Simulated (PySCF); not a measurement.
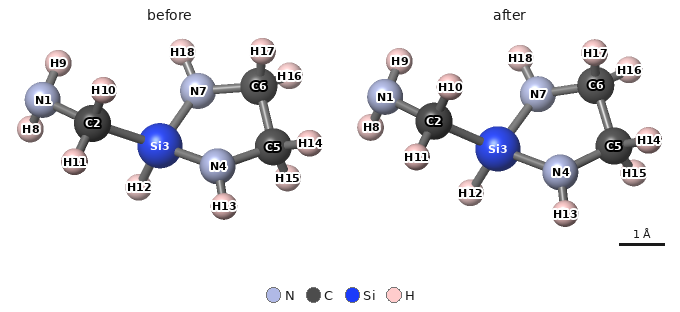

The structure of C₃H₁₁N₃Si before (left) and after (right) a relaxation, at one scale.

The picture is a ball-and-stick view, seen at a tilt.

The start comes from GFN2-xTB. Its atoms were then displaced at random by about 0.01 Å.

These are results of PBE0-D3(BJ)/def2-SVP geometry optimisation, gas phase in PySCF 2.14.0, density-fitted response routines, not measurements. 

Summarise the run.

Over 8 geometry steps the energy falls by 0.266 eV. The largest move after the best rigid fit is that of H12, 0.24 Å. Largest moves by element: H 0.24 Å, N 0.18 Å, C 0.10 Å, Si 0.08 Å. Near-neighbour distances that change, for instance: Si3–N4 1.678 → 1.740 Å, Si3–N7 1.707 → 1.742 Å, N1–H9 1.050 → 1.018 Å, C2–Si3 1.915 → 1.888 Å. Bond angles that change, for instance: C5–N4–H13 109.0° → 115.6°, N7–Si3–H12 106.0° → 111.7°, C2–Si3–N4 111.8° → 115.8°. Cost: 98 s on 1 thread of Arm Neoverse V1 (shared host).
